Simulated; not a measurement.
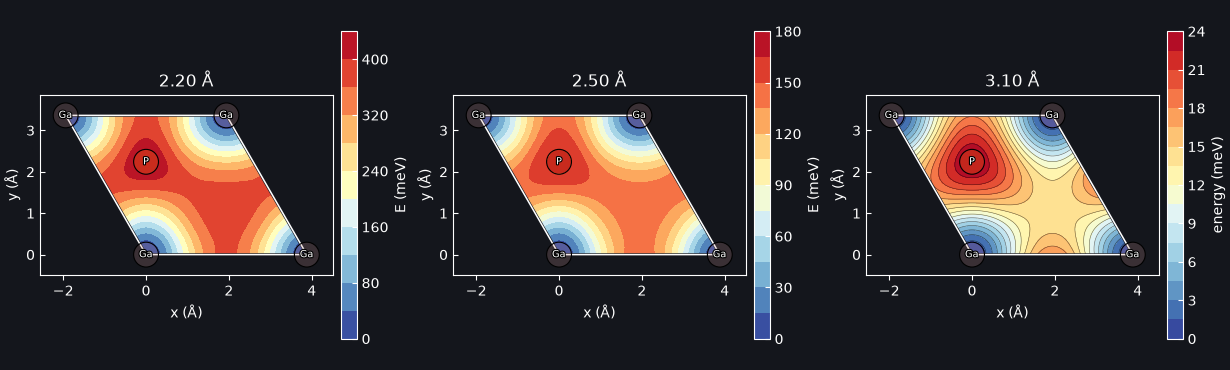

Three maps of one series, each from its own lowest grid point and on its own colour scale; the height changes from map to map. H on a two-dimensional sheet of GaP of the honeycomb type (2 atoms of substrate and one adsorbate in a 1 × 1 cell). 
- H is moved over the surface cell at a fixed height above a rigid substrate; the origin of the map has the adsorbate above Ga1.
- Places are given modulo a cell vector. The map is drawn in real space over the plane of the surface.
- The scan uses a 6 × 6 grid.
- Energies: meV, counted from the lowest grid point.
- With one adsorbate in each 1 × 1 cell, its nearest image is 3.9 Å away, so neighbouring adsorbates interact. At a fixed height the lowest place need not be the adsorption site.
- Method: DFT PBE+D3(BJ), scalar-relativistic, plane waves, PAW. Settings: cutoff 420 eV, k-mesh 9×9×1, gaussian smearing 0.05 eV, spin-polarised.

The picture shows filled contours, labelled circles for the atoms of the top layer, the outline of one cell of the plane. Between grid points the surface is interpolated.

The span runs from the lowest to the highest grid point; passes are read from the interpolated surfaces.

| height | lowest grid point | span (meV) | easiest pass (meV) |
| --- | --- | --- | --- |
| 2.20 Å | the top site over a surface Ga atom | 431 | 370 |
| 2.50 Å | the top site over a surface Ga atom | 169 | 142 |
| 3.10 Å | the top site over a surface Ga atom | 24 | 14 |

One more map of the series was computed, for the height 2.80 Å. What do you expect for it?

Answer. A straight line of ln(span) against the height through the 3 maps has the slope −3.2 per Å (a decay length of 0.31 Å) and gives 63.2 meV at 2.80 Å. The computed span is 62.1 meV, below the fit by 2 %. The lowest grid point is the top site over a surface Ga atom, as for 2.20 Å, 2.50 Å and 3.10 Å. The easiest pass out of the lowest well is about 45 meV.

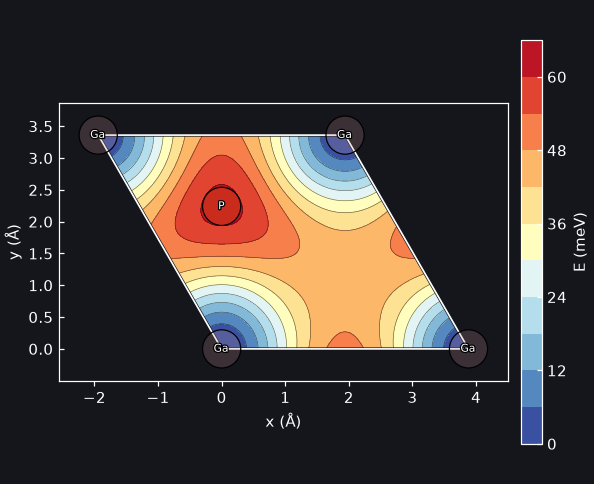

The map for 2.80 Å.

PAW datasets: the set soft_1.

Time and hardware: 4 timed runs behind this (inputs of 3 atoms) needed 5 to 5.8 min of wall time each, on one thread of Intel Xeon Platinum 8259CL (Skylake/Cascade Lake). Launch command: `dft run input.yaml --threads 1 --pin off --max-ram 3072MiB --backend cpu --events-out ev --progress --plain --runs-dir out`. The hosts were shared with other jobs. The program was a development build.
